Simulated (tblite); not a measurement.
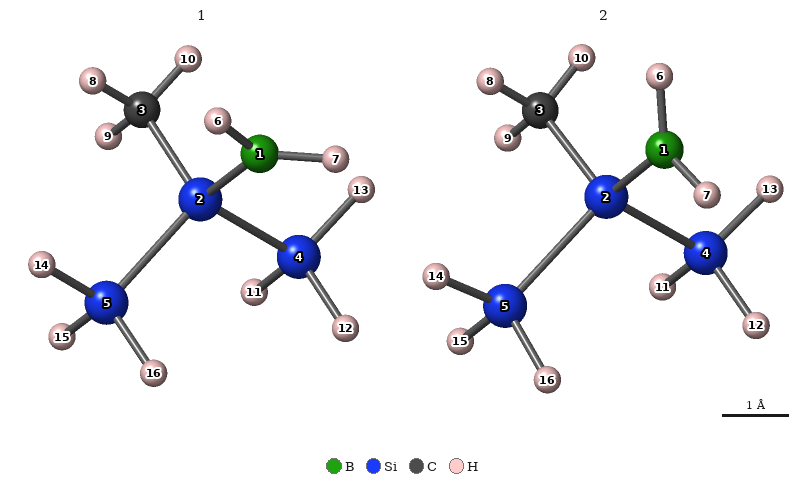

Two geometries of CH11BSi3, drawn at one scale. One is the start of a relaxation, the other its converged end. The picture is a ball-and-stick view, seen from a free direction.

Level of theory: tblite 0.8.0, GFN2-xTB geometry optimisation, gas phase. 

Q: Which one is relaxed?

A: Structure 2 is the relaxed one. Over 112 geometry steps the energy falls by 47.9 kJ/mol. The largest move after the best rigid fit is that of H6, 1.01 Å. Largest moves by element: H 1.01 Å, Si 0.13 Å, B 0.13 Å, C 0.06 Å. Near-neighbour distances that change, for instance: Si2–Si4 2.231 → 2.350 Å, Si2–C3 1.852 → 1.926 Å, C3–H8 1.117 → 1.087 Å, C3–H9 1.113 → 1.087 Å. Bond angles that change, for instance: C3–Si2–Si5 110.3° → 105.1°, Si2–Si5–H14 109.1° → 113.9°, H11–Si4–H13 110.7° → 105.9°. Among other motions, groups turn about B1–Si2 by about 60°. Cost: 1.4 s on 1 thread of Arm Neoverse N1, on a shared host.
